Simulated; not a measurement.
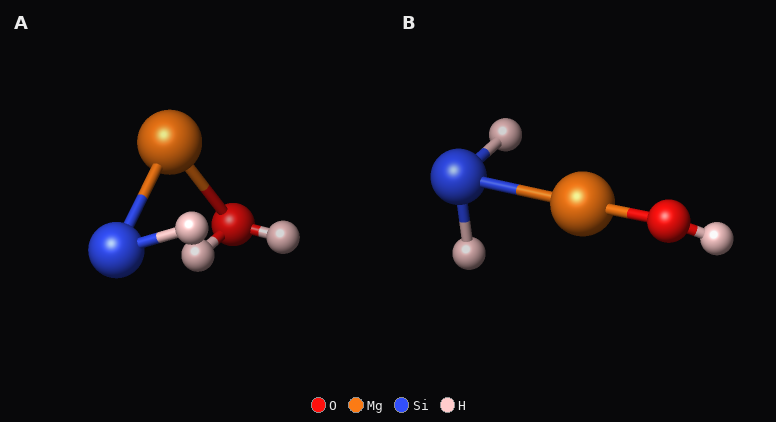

2 stationary structures of one formula. The species has charge −1 and is a spin singlet. Geometries: PBE-D4/def2-SVPD. Electronic energies: PBE-D4/def2-SVPD, without zero-point energy. No frequency run is at hand to confirm each as a minimum.

> Which structure is the most stable?

B is lowest; A lies 53.7 kcal/mol above it (C1).

Of two timed runs behind this (inputs of 6 atoms), the shorter needed 19 s of wall time and the longer 48 s, on 2 threads of Intel Xeon Platinum 8259CL. The hosts were shared, and the program was a development build.
